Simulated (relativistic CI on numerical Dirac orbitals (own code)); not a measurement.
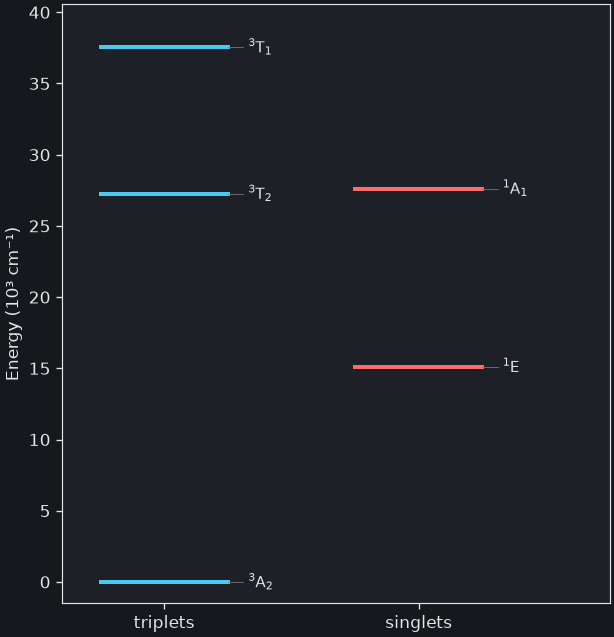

Terms of a d⁸ ion in a cubic field. Parametric ligand-field model of a d shell (Racah B and C, crystal field, no spin-orbit coupling), computed by exact diagonalisation.

### Which cubic field and Racah parameters give this ladder?

Octahedral, |10Dq| = 27,270 cm⁻¹, B = 1,010 cm⁻¹, C = 3,620 cm⁻¹. The ground term is ³A₂, with 2.0 electrons in the e pair. Lowest spin-allowed bands: ³T₂ at 27,300 cm⁻¹ and ³T₁ at 37,600 cm⁻¹. Lowest spin-forbidden terms: ¹E at 15,100 cm⁻¹ and ¹A₁ at 27,600 cm⁻¹.
